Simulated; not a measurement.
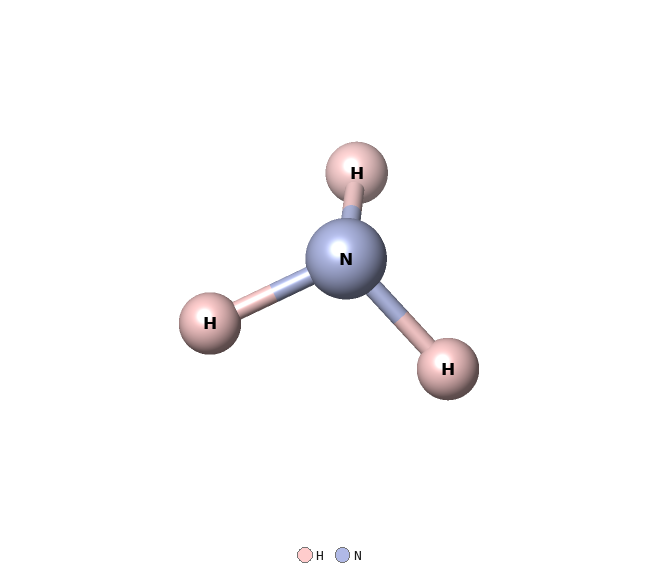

(Drawn from a calculation with the program.)

Rendered structure (ball-and-stick style). Every bond is drawn as one stick, whatever its order.

> Give the formula.

NH₃, 4 atoms: 1 nitrogen and 3 hydrogen.

> Count the bonded pairs by element.

3 N–H. Sticks follow a distance rule.

> How many atoms are distinct by symmetry?

2: 3 H, 1 N.

Run time: the PBE0-D4/def2-TZVP relaxation behind this (4 atoms in its input) took 1.6 s of wall time on 8 threads of Intel Xeon at 2.5 GHz. The host was shared, so the time is rough. The program was a development build.
